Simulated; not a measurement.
## C4H7Ga: single-point calculation

The run: single-point calculation of C4H7Ga, SMILES C#C[CH2][GaH][CH3]. Method and program: RKS wPBEh/cc-pVTZ.

The geometry comes from this level: PBE0-D4/def2-TZVP.

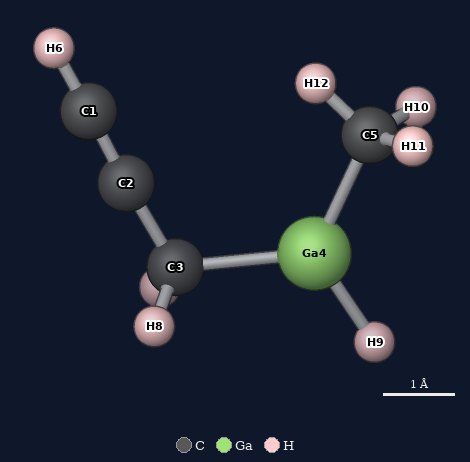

Fig. 1: The structure (ball-and-stick view, seen at a tilt; atoms are numbered from 1 in the order of the input). Sticks mark near contacts. Bond lengths as drawn: C–C 1.20 to 1.44 Å, C–Ga 1.96 to 2.00 Å, C–H 1.06 to 1.10 Å and Ga–H 1.58 Å.

Input file
```yaml
crystal:
  periodic: [true, true, true]
  atoms:
    - {symbol: C, position_ang: [1.585849, 1.431907, 1.380759]}
    - {symbol: C, position_ang: [0.788119, 0.532787, 1.440617]}
    - {symbol: C, position_ang: [-0.174701, -0.536013, 1.439762]}
    - {symbol: Ga, position_ang: [-0.898817, -0.915147, -0.386213]}
    - {symbol: C, position_ang: [-0.300188, 0.129199, -1.931657]}
    - {symbol: H, position_ang: [2.294490, 2.224649, 1.354302]}
    - {symbol: H, position_ang: [-1.023952, -0.305902, 2.092545]}
    - {symbol: H, position_ang: [0.261883, -1.464321, 1.824139]}
    - {symbol: H, position_ang: [-1.956740, -2.079137, -0.488584]}
    - {symbol: H, position_ang: [-1.149138, 0.640227, -2.394100]}
    - {symbol: H, position_ang: [0.128848, -0.528620, -2.692293]}
    - {symbol: H, position_ang: [0.444338, 0.870381, -1.639288]}
basis:
  gaussian: {orbitals: cc-pVTZ}
hamiltonian: {xc: {name: wPBEh}, pseudopotentials: {relativity: none}}
output: {forces: true}
```

Hardware: 4 threads of Arm Neoverse V2, 23 GiB of memory available, shared host.

Launch command:
```bash
dft run in.yaml --threads 4 --pin off --events-out ev --progress --plain --max-ram 10444MiB
```

Log
```
Error: YAML parse error: error: line 2 column 3: crystal: missing field `lattice` (a structure is typed as `lattice` and `atoms`, a molecule's as `atoms` in Å alone, or read from a run's directory, `checkpoint`)
 --> <input>:2:3
  |
1 | crystal:
2 |   periodic: [true, true, true]
  |   ^ crystal: missing field `lattice` (a structure is typed as `lattice` and `atoms`, a molecule's as `atoms` in Å alone, or read from a run's directory, `checkpoint`)
3 |   atoms:
4 |     - {symbol: C, position_ang: [1.585849, 1.431907, 1.380759]}
  |
```

Outcome

| quantity | value |
| --- | --- |
| outcome | refused by the program |

Diagnosis

This input holds a deliberate fault: periodic. The program refused the input: “YAML parse error: error: line 2 column 3: crystal: missing field `lattice` (a structure is typed as `lattice` and `atoms`, a molecule's as `atoms` in Å alone, or read from a run's directory, `checkpoint`) --> <input>:2:3 | 1 | crystal: 2 | periodic: [true, true, true] | ^ crystal: missing field `lattice` (a structure …”

Time and hardware: the run behind this (12 atoms in its input) lasted 0.05 s of wall time on 4 threads of Arm Neoverse V2. The machine was shared, so the time is rough. The program was a development build.
